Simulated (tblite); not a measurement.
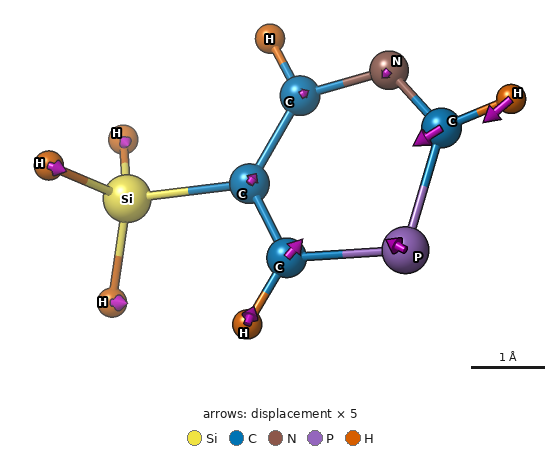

This is a relaxation of C4H6NPSi. The starting structure is drawn; purple arrows show the displacements, magnified 5 times. The two geometries are superimposed by the best rigid fit.

Style: ball-and-stick. Shown from a free direction.

These are results of tblite 0.8.0, GFN2-xTB geometry optimisation, gas phase, not measurements. 

What did the optimiser do to the structure, and how much energy did it gain?

The largest move after the best rigid fit is that of an H atom, 0.10 Å. By element the largest moves are H 0.10 Å, C 0.10 Å, P 0.07 Å, N 0.03 Å, Si 0.01 Å. Among the contacts that change: C–P 1.844 → 1.738 Å, C–P 1.831 → 1.747 Å, C–N 1.369 → 1.319 Å, C–N 1.336 → 1.310 Å. Among the angles between lasting bonds that change: C–C–H 121.5° → 118.2°, N–C–P 125.2° → 128.1°, N–C–H 111.7° → 114.2°. The energy falls by 0.365 eV in 30 geometry steps. Cost: 0.19 s on 1 thread of Arm Neoverse V1 (shared host).
